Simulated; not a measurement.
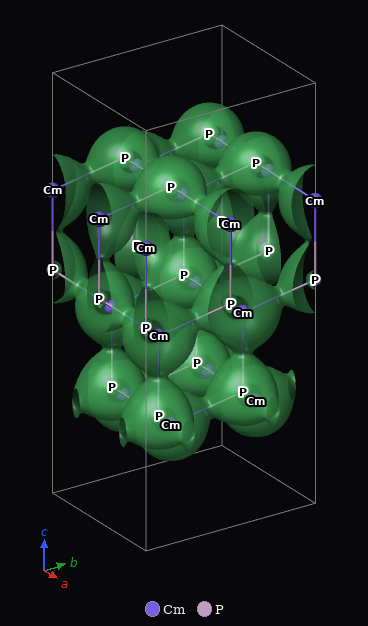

*CmP (slab). Isosurface of the valence electron density at 0.3 e/Å³ (green), seen slightly off an axis. Sticks mark near contacts.*

Built by placing these elements on a known structure type; not relaxed (largest force 0.7 eV/Å); the SCF solution may not be the lowest one; Hubbard U of 4 eV on Cm f only; spin-polarised.

Computed with an electronic-structure code, DFT PBE+U, scalar-relativistic, plane waves, PAW.

The density is the valence pseudo-density of a PAW calculation; it isn't the true density close to the nuclei.

Input file:

```
crystal:
  lattice:
    - [4.5435207008, 0.0, 0.0]
    - [-2.2717603504, 3.9348043495, 0.0]
    - [0.0, 0.0, 23.3469805146]
  atoms:
    - { symbol: Cm, position: [0.3333333333, 0.6666666667, 0.3212406844], spin: 7.43 }
    - { symbol: P, position: [0.6666666667, 0.3333333333, 0.3609649768] }
    - { symbol: Cm, position: [0.6666666667, 0.3333333333, 0.4801378538], spin: 7.43 }
    - { symbol: P, position: [0.0, 0.0, 0.5198621462] }
    - { symbol: Cm, position: [0.0, 0.0, 0.6390350232], spin: 7.43 }
    - { symbol: P, position: [0.3333333333, 0.6666666667, 0.6787593156] }
basis:
  ecutwfc: 420
kpoints:
  mp_grid: { grid: [6, 6, 1] }
hamiltonian:
  xc: pbe
  hubbard: { sites: [{ species: Cm, l: f, u_eff: 4.0 }] }
scf:
  occupations: { method: gaussian, width: 0.05 }
  lower_state_search: "off"
output:
  forces: true
  eigenvalues: true
  hubbard: { sites: [{ species: Cm, l: f }] }
  populations: true
  write_density: true
  write_potential: true
  elf: true
  volumetric_format: npy
magnetization:
  spin_polarized: true
efield:
  axis: 3
  dipole_correction: true
  ramp_width: 0.04
```

Command:

```sh
dft run input.yaml --threads 4 --pin off --max-ram 10240MiB --backend cpu --events-out ev --progress --plain --runs-dir out
```

**How is the density connected at this value?**

At this value the density is joined into sheets; it holds about 80 % of the electrons treated as valence (semicore included). It bridges the shortest Cm–P (2.78 Å) contacts, where the density stays above the isovalue. On the grid the lowest density along these lines, outside the cores, is 0.37 e/Å³ (Cm–P, 2.78 Å).

The PBE+U single point behind this (6 atoms in its input) took 13 s on 4 threads of Intel Xeon 6975P-C (Granite Rapids), with a peak memory of 1 GiB. The host was shared, and the program was a development build.
